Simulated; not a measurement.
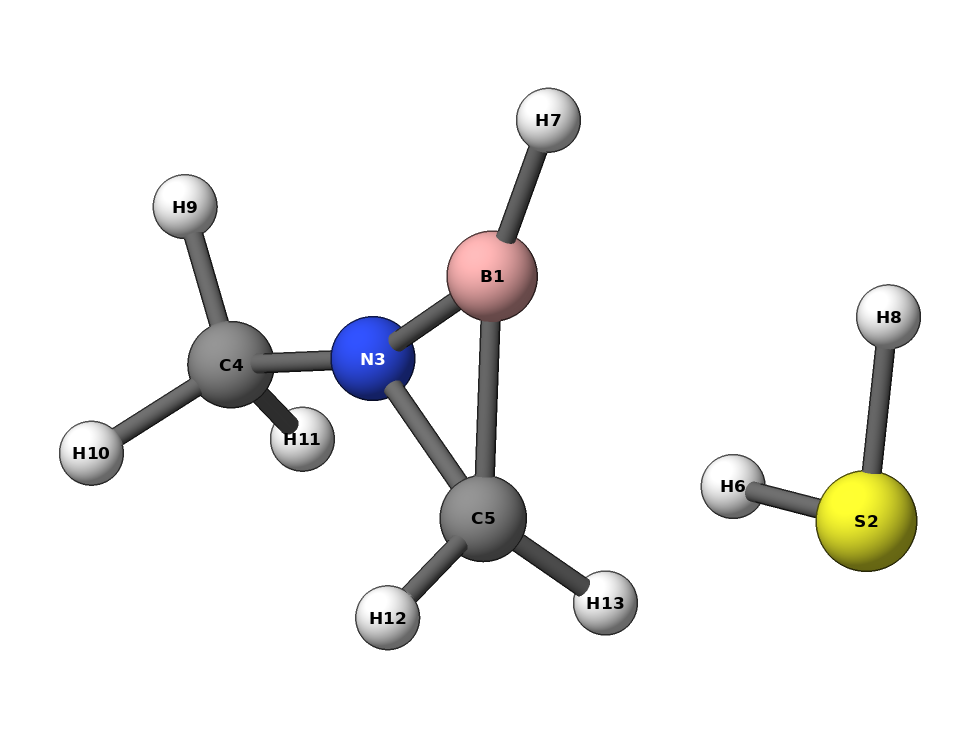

The questions are on Mulliken charges. Computed geometry: PBE0-D4/def2-TZVP optimisation. Method: RKS PBE0-D4/def2-TZVP.

### Which atom carries the highest charge (most positive or least negative)?

H6 (0.22 e).

### And the lowest?

S2 (−0.38 e).

Give the Mulliken charges atom by atom.

```csv
atom,value (e)
B1,−0.12
S2,−0.38
N3,0.01
C4,−0.29
C5,−0.30
H6,0.22
H7,0.05
H8,0.17
H9,0.14
H10,0.14
H11,0.14
H12,0.12
H13,0.12
```

Mulliken values depend strongly on the basis set and can even reverse the polarity of a bond.

The PBE0-D4/def2-TZVP run behind this (13 atoms in its input) took 3.3 min (wall time) on 8 threads of virtual AMD Turin. The host was shared with other jobs. The program was a development build.
